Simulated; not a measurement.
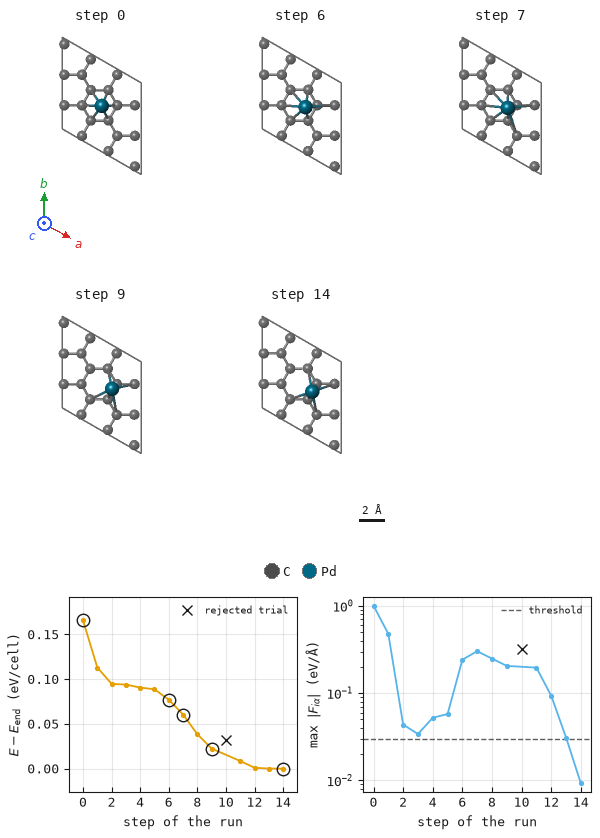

Frames of a relaxation of a slab of composition PdC18, marked on the history of the run. A ball-and-stick model of the cell of the calculation, outlined in the plane, without the vacuum (origin shifted), seen along the c axis.

It is Pd on graphene monolayer, set down by a guess. The run was meant to prepare an end point of a later path (adatom hop) calculation, from a guessed geometry; whether the relaxed structure still is that end point isn't judged here.

Computed with DFT LDA, scalar-relativistic, plane waves, PAW. Set-up: plane-wave cutoff 420 eV; k-point mesh 2 × 2 × 1; occupations fermi dirac; smearing width 0.05 eV; no spin polarisation; atoms relaxed in a fixed cell; force threshold 0.03 eV/Å; at most 60 steps.

**What happens along the run?**

Over 13 accepted moves (14 points after the start) the energy falls by 0.166 eV per cell of the calculation. Largest force component: 1 eV/Å at the start, 0.0092 eV/Å at the end. The line search rejected the trial step at point 10 of the run, counted from 0. The atom that moves furthest relative to the structure's centre is the Pd atom (1.03 Å at 78° to the normal (+c side)). By element the largest moves are Pd 1.03 Å, C 0.09 Å. The cell doesn't change. Among the contacts that change: C–Pd 2.394 → 3.303 Å, C–Pd 2.420 → 3.303 Å, C–Pd 3.275 → 2.782 Å, C–Pd 2.291 → 2.781 Å. Among the angles between lasting bonds that change: C–C–Pd 74.7° → 102.5°, C–C–Pd 76.0° → 102.5°, C–C–Pd 125.4° → 102.6°. From step 0 to 6: the Pd atom moves most (0.33 Å), energy −88.6 meV per cell of the calculation. From step 6 to 7: the Pd atom moves most (0.20 Å), energy −16.5 meV per cell of the calculation. From step 7 to 9: the Pd atom moves most (0.39 Å), energy −38.1 meV per cell of the calculation. From step 9 to 14: the Pd atom moves most (0.22 Å), energy −22.4 meV per cell of the calculation.

```
step  E − E(0), meV/atom  largest force component, eV/Å      note
   0                0.00                         1.0068          
   1               -2.77                         0.4769          
   2               -3.73                         0.0437          
   3               -3.77                         0.0340          
   4               -3.95                         0.0523          
   5               -4.05                         0.0577          
   6               -4.66                         0.2420          
   7               -5.53                         0.3026          
   8               -6.70                         0.2487          
   9               -7.54                         0.2053          
  10               -7.04                         0.3229  rejected
  11               -8.27                         0.1962          
  12               -8.66                         0.0931          
  13               -8.71                         0.0310          
  14               -8.72                         0.0092
```

Limits of the set-up: the periodic images lie only 7.4 Å apart, so the values are limited by the cell's size.

A run of the LDA relaxation behind this (19 atoms in its input) took 62 s on one thread of Arm Neoverse V2, with a peak memory of 0.58 GiB. Command: `dft run input.yaml --threads 1 --pin off --max-ram 3072MiB --backend cpu --events-out ev --progress --plain --runs-dir out`. The host was shared with other jobs. The program was a development build.
